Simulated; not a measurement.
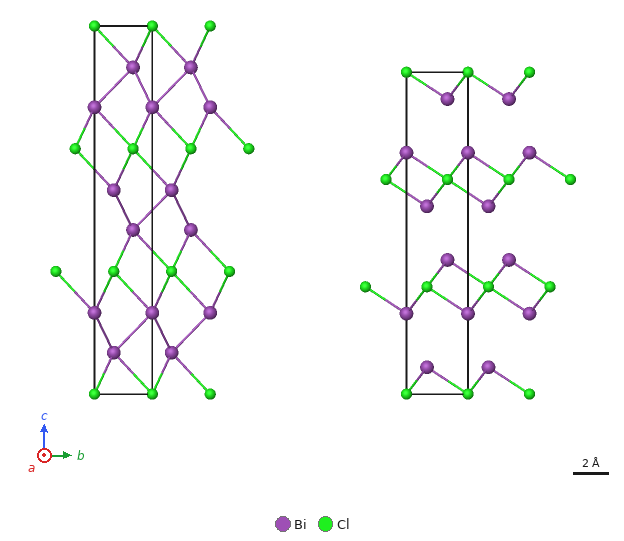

Two geometries of solid Bi2Cl (built on the cadmium chloride_166 type) (coarse preliminary run), drawn at one scale. One is the start of a relaxation, the other its converged end. Style: ball-and-stick. Shown: the conventional cell (3 times the calculation's cell), repeated 1 × 2 × 1 with one cell outlined, along the a axis. Lengths and directions refer to the drawn axes.

Theory: DFT PBE, scalar-relativistic, plane waves, PAW. (plane-wave cutoff 420 eV; k-point mesh 6 × 6 × 6; occupations gaussian; smearing width 0.1 eV; no spin polarisation; cell and atoms relaxed; force threshold 0.04 eV/Å; at most 70 steps)

### Which geometry has the lower energy?

The left one is the relaxed one. Case: anti-cadmium chloride type (R-3m, No. 166). After 8 accepted moves (9 points after the start) the energy has fallen by 866 meV per atom. The largest force component goes from 2.7 to 0.011 eV/Å. The pressure goes from 6.07 to 0.05 GPa. The SCF was repeated once at an unchanged geometry on a basis and grid sized afresh for the cell, which shifted the energy by 1.0 meV per atom at most. The largest moves relative to the cell, 0.62 Å, are those of Bi atoms. Cl stays in place. The volume changes by +1.1 %, with a = b 4.105 → 3.860 Å (−5.9 %), c 18.595 → 21.264 Å (+14.4 %). Some distances before and after: Bi–Bi 3.901 → 3.202 Å, Bi–Cl 2.831 → 3.271 Å. New bonds form: Bi–Bi (3.90 → 3.20 Å). The space group stays R-3m (No. 166).

Time and hardware: the PBE cell relaxation behind this (3 atoms in its input) needed 20 s of wall time on one thread of Intel Xeon 6975P-C (Granite Rapids), with a peak memory of 0.41 GiB. Command: `dft run input.yaml --threads 1 --pin off --max-ram 2560MiB --backend cpu --events-out ev --progress --plain --runs-dir out`. The host was shared, so the time is rough. The program was a development build.
